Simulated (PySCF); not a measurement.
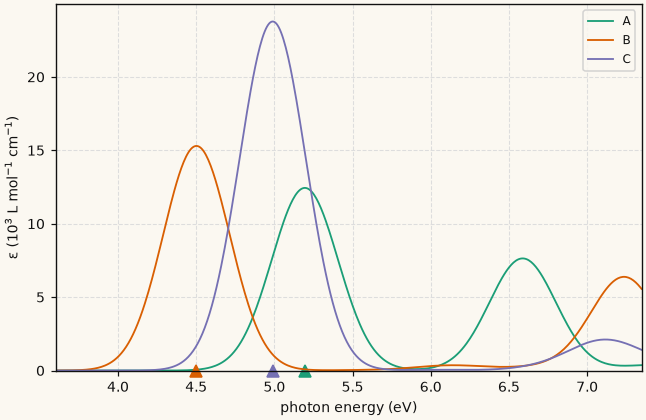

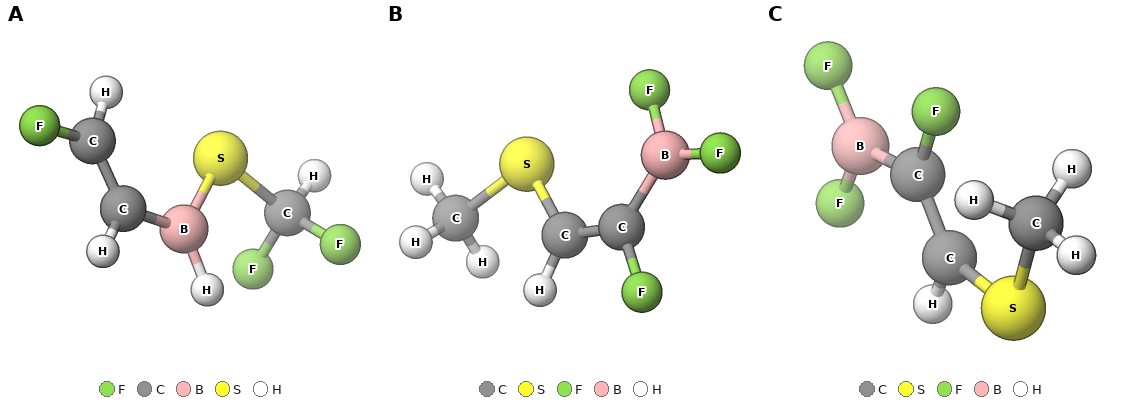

Related molecules: A is C₃H₄BF₃S, SMILES F/C=C/BSC(F)F; B is C₃H₄BF₃S, SMILES CS/C=C(/F)B(F)F; C is C₃H₄BF₃S, SMILES CS/C=C(\F)B(F)F. Vertical TDDFT absorption, CAM-B3LYP/def2-SVPD, PySCF 2.14.0, at a GFN2-xTB geometry (no frequency check); Gaussians of 1/e half-width 0.30 eV, triangles mark S1, and the range ends where the computed states of one molecule run out.

> How does the lowest singlet move?

A: 5.20 eV (f = 0.230, mainly HOMO → LUMO (97 %)); B: 4.50 eV (f = 0.283, mainly HOMO → LUMO (98 %)); C: 4.99 eV (f = 0.440, mainly HOMO → LUMO (98 %)). From A to B it shifts 0.69 eV to the red. From A to C it shifts 0.21 eV to the red.

> And the brightest state of each within the range drawn?

A: S1 at 5.20 eV, f = 0.23; B: S1 at 4.50 eV, f = 0.28; C: S1 at 4.99 eV, f = 0.44.

Caveats, for all or some of the runs: core orbitals are frozen in the response; one conformer of a flexible molecule; the tight-binding geometry is rougher than a DFT one and adds to the error.

Timing: 3 timed runs behind this (TDDFT CAM-B3LYP/def2-SVPD; inputs of 12 atoms) needed 27 to 28 s of wall time each, on one thread of Intel Xeon 6975P-C. The hosts were shared with other jobs.
